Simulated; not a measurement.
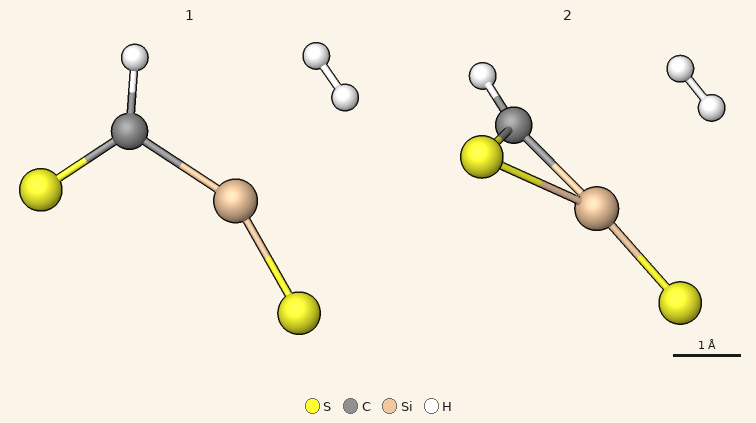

Two geometries of CH₃S₂Si (charge +1), drawn at one scale. One is the start of a relaxation, the other its converged end. The picture is a ball-and-stick view, seen face on.

Level of theory: RKS PBE0-D4/def2-TZVP. (force threshold 0.005 eV/Å; at most 200 steps)

Which one is relaxed?

Structure 2 is the relaxed one. The energy falls by 8.43 kcal/mol in 47 accepted moves (55 points after the start). Largest force component: 0.97 eV/Å at the start, 0.002 eV/Å at the end. The line search rejected the trial steps at points 13, 16, 24, 25, 28, 29, 32, 45 of the run, counted from 0. An S atom moves most after the best rigid fit: 1.68 Å. Largest moves by element: S 1.68 Å, H 1.30 Å, C 0.46 Å, Si 0.34 Å. Among the contacts that change: S–Si 2.942 → 2.206 Å, C–Si 1.903 → 1.800 Å, C–S 1.609 → 1.647 Å, S–Si 1.932 → 1.901 Å. Bond angles that change, for instance: S–C–Si 113.5° → 79.4°, Si–C–H 118.7° → 152.4°, C–Si–S 152.6° → 161.1°. Among other motions, torsion angles change about C–Si by about 145°. The run took 3.8 min on 2 threads of Arm Neoverse V1 (shared host).

Limits of the set-up: the start holds two separate molecules, 2.3 Å apart at their closest, whose relative position is a soft coordinate.
